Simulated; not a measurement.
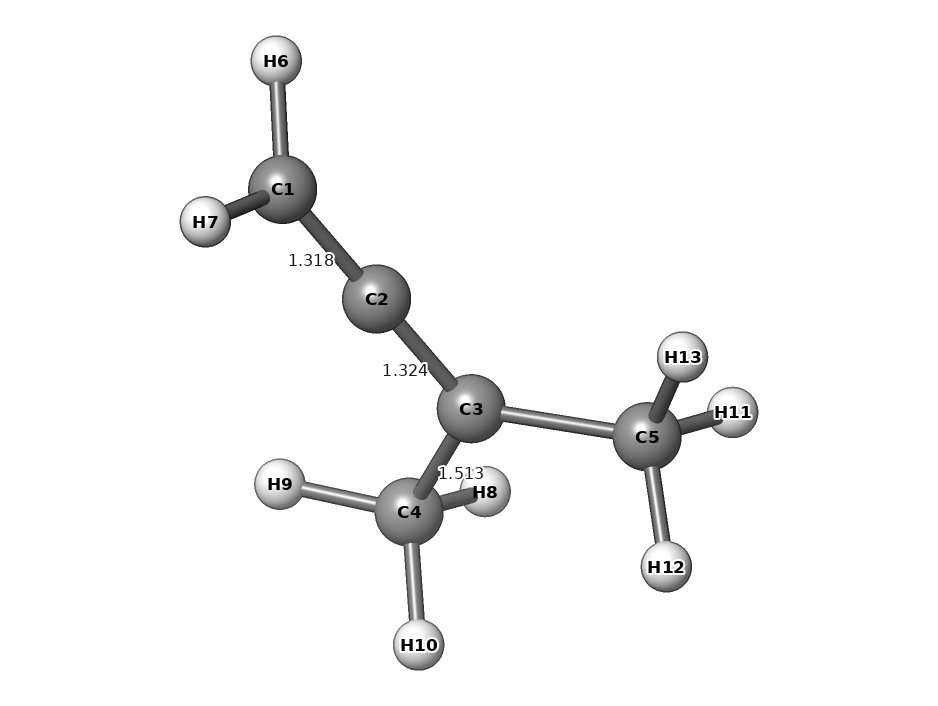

The numbers beside the sticks are distances in Å. Sticks don't show bond order. Computed geometry: PBE-D4/def2-SVP optimisation. No frequency run is at hand to confirm it as a minimum.

Which of the marked bonds are single, double, triple or aromatic?

C1–C2 double; C2–C3 double; C3–C4 single.

Give the structure as SMILES.

C=C=C(C)C

Run time: a run of the calculation behind this (13 atoms in its input) took 9.5 s on 4 threads of Arm Neoverse V1. The host was shared, so the time is rough. The program was a development build.
